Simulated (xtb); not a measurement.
# C3H6NO (SMILES C/N=C\C[O]): GFN2-xTB

What is the vertical ionisation energy of C3H6NO at GFN2-xTB? 

The calculation is run with xtb 6.7.1.

10 further runs of the same task are left out: 10 set aside as unsound or not needed.

## 1. The molecule

C3H6NO: 11 atoms, total charge 0, spin state doublet. As SMILES, `C/N=C\C[O]`. The coordinates come from a GFN2-xTB relaxation. This is one conformer, not always the lowest.

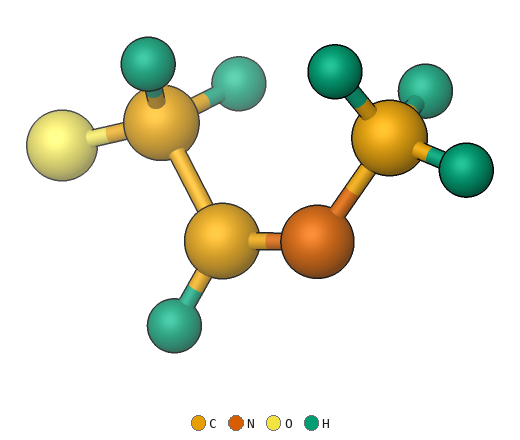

Viewed from a chosen angle; carbon amber, nitrogen orange, oxygen yellow, hydrogen teal.

## 2. Energy and forces at GFN2-xTB

File detailed.inp:

```
$chrg 0
$spin 1
$end
```

File input.xyz:

```xyz
11

C     -1.06270000     0.26502000     1.14660000
N     -0.09009000     1.08049000     0.51075000
C      0.68826000     0.73659000    -0.38759000
C      0.75484000    -0.69858000    -1.01319000
O      1.65676000    -0.81484000    -1.92951000
H     -1.79501000    -0.10506000     0.42279000
H     -0.59435000    -0.59726000     1.63099000
H     -1.57156000     0.86783000     1.89730000
H      1.39206000     1.44092000    -0.80303000
H     -0.29698000    -0.84022000    -1.36731000
H      0.91878000    -1.33490000    -0.10780000
```

Command:

```
$ xtb input.xyz -I detailed.inp --json --gfn 2 --grad > out.txt
```

The log of the run:

```text
* xtb version 6.7.1
[...]
          :  # basis functions                  26          :
[...]
          :  # electrons                        29          :
[...]
          :  Hamiltonian                  GFN2-xTB          :
[...]
          :  net charge                          0          :
          :  unpaired electrons                  1          :
[...]
   *** convergence criteria satisfied after 12 iterations ***
[...]
         ::                     SUMMARY                     ::
         :::::::::::::::::::::::::::::::::::::::::::::::::::::
         :: total energy             -16.353788543989 Eh    ::
         :: gradient norm              0.000252265499 Eh/a0 ::
         :: HOMO-LUMO gap              2.707851607427 eV    ::
         ::.................................................::
         :: SCC energy               -16.545850235288 Eh    ::
         :: -> isotropic ES            0.039388757008 Eh    ::
         :: -> anisotropic ES          0.002007292392 Eh    ::
         :: -> anisotropic XC          0.007888186444 Eh    ::
         :: -> dispersion             -0.005091977758 Eh    ::
         :: repulsion energy           0.192061691298 Eh    ::
         :: add. restraining           0.000000000000 Eh    ::
         :: total charge              -0.000000000000 e     ::
         :::::::::::::::::::::::::::::::::::::::::::::::::::::
[...]
        15        1.0004           -0.3713473             -10.1049 (HOMO)
        16                         -0.2718356              -7.3970 (LUMO)
[...]
     #   Z          covCN         q      C6AA      α(0)
     1   6          3.704    -0.040    21.442     6.620
     2   7          1.820    -0.133    24.658     7.358
     3   6          2.830     0.073    26.362     8.414
     4   6          3.667     0.141    18.532     6.173
     5   8          0.856    -0.429    22.280     6.328
     6   1          0.924     0.066     2.133     2.284
     7   1          0.924     0.065     2.137     2.286
     8   1          0.925     0.080     1.978     2.199
     9   1          0.926     0.103     1.757     2.073
    10   1          0.920     0.037     2.489     2.467
    11   1          0.920     0.037     2.493     2.469
[...]
molecular dipole:
                 x           y           z       tot (Debye)
 q only:       -1.166       0.458       1.309
   full:       -1.296       0.231       1.344       4.783
molecular quadrupole (traceless):
[...]
          | TOTAL ENERGY              -16.353788543989 Eh   |
          | GRADIENT NORM               0.000252265499 Eh/α |
          | HOMO-LUMO GAP               2.707851607427 eV   |
           -------------------------------------------------
[...]
```

Standard error:

```text
normal termination of xtb
```

It took 0.026 s on 1 thread of Arm Neoverse V1, shared host.

## 3. The singlet cation, same level

File geom.xyz:

```xyz
11
start
C     -1.06270000     0.26502000     1.14660000
N     -0.09009000     1.08049000     0.51075000
C      0.68826000     0.73659000    -0.38759000
C      0.75484000    -0.69858000    -1.01319000
O      1.65676000    -0.81484000    -1.92951000
H     -1.79501000    -0.10506000     0.42279000
H     -0.59435000    -0.59726000     1.63099000
H     -1.57156000     0.86783000     1.89730000
H      1.39206000     1.44092000    -0.80303000
H     -0.29698000    -0.84022000    -1.36731000
H      0.91878000    -1.33490000    -0.10780000
```

Command:

```
$ xtb geom.xyz -c 1 --gfn 2 --grad > xtb.out
```

The log of the run:

```text
* xtb version 6.7.1
[...]
          :  # basis functions                  26          :
[...]
          :  # electrons                        28          :
[...]
          :  Hamiltonian                  GFN2-xTB          :
[...]
          :  net charge                          1          :
          :  unpaired electrons                  0          :
[...]
   *** convergence criteria satisfied after 13 iterations ***
[...]
         ::                     SUMMARY                     ::
         :::::::::::::::::::::::::::::::::::::::::::::::::::::
         :: total energy             -15.859359181839 Eh    ::
         :: gradient norm              0.106595202444 Eh/a0 ::
         :: HOMO-LUMO gap              0.397706735659 eV    ::
         ::.................................................::
         :: SCC energy               -16.051420873138 Eh    ::
         :: -> isotropic ES            0.126452832058 Eh    ::
         :: -> anisotropic ES         -0.010615107146 Eh    ::
         :: -> anisotropic XC          0.010085887117 Eh    ::
         :: -> dispersion             -0.004166018897 Eh    ::
         :: repulsion energy           0.192061691298 Eh    ::
         :: add. restraining           0.000000000000 Eh    ::
         :: total charge               1.000000000000 e     ::
         :::::::::::::::::::::::::::::::::::::::::::::::::::::
[...]
        14        1.9991           -0.6295789             -17.1317 (HOMO)
        15        0.0009           -0.6149634             -16.7340 (LUMO)
[...]
     #   Z          covCN         q      C6AA      α(0)
     1   6          3.704    -0.086    22.306     6.752
     2   7          1.820     0.059    20.864     6.768
     3   6          2.830     0.090    25.980     8.352
     4   6          3.667     0.134    18.646     6.192
     5   8          0.856    -0.179    17.735     5.646
     6   1          0.924     0.148     1.402     1.852
     7   1          0.924     0.148     1.402     1.852
     8   1          0.925     0.182     1.193     1.708
     9   1          0.926     0.206     1.070     1.617
    10   1          0.920     0.149     1.400     1.850
    11   1          0.920     0.148     1.403     1.852
[...]
molecular dipole:
                 x           y           z       tot (Debye)
 q only:       -0.586       0.354       0.704
   full:       -0.636       0.212       0.695       2.453
molecular quadrupole (traceless):
[...]
          | TOTAL ENERGY              -15.859359181839 Eh   |
          | GRADIENT NORM               0.106595202444 Eh/α |
          | HOMO-LUMO GAP               0.397706735659 eV   |
           -------------------------------------------------
[...]
```

Standard error:

```text
normal termination of xtb
```

Wall time 0.026 s (1 thread of Arm Neoverse V1, shared host).

## 4. Summary of results

At GFN2-xTB:

| quantity | value |
| --- | --- |
| doublet C3H6NO: total energy | -16.35379 Eh |
| doublet C3H6NO: dipole moment | 4.78 D |
| doublet C3H6NO: HOMO energy (partly filled) | -10.10 eV |
| doublet C3H6NO: LUMO energy | -7.40 eV |
| doublet C3H6NO: dispersion energy | -13.37 kJ/mol |
| doublet C3H6NO: largest force on an atom | 0.009 eV/Å |
| doublet C3H6NO: mean polarisability (D4 model) | 48.7 bohr³ |
| singlet cation: total energy | -15.85936 Eh |
| singlet cation: HOMO energy | -17.13 eV |
| singlet cation: LUMO energy | -16.73 eV |
| singlet cation: HOMO–LUMO gap | 0.40 eV |
| singlet cation: dispersion energy | -10.94 kJ/mol |
| singlet cation: largest force on an atom | 3.097 eV/Å |
| singlet cation: mean polarisability (D4 model) | 44.4 bohr³ |
| vertical ionisation energy (to the singlet cation) | 13.454 eV |

**Reading.** Removing an electron at fixed nuclei costs 13.45 eV (1298 kJ/mol). Only the singlet of the ionised species was computed; a triplet could lie lower. xTB total energies overstate such differences by several eV unless an empirical shift is taken off; none is applied here. Mulliken charges (doublet C3H6NO) run from -0.43 on O5 to +0.14 on C4.
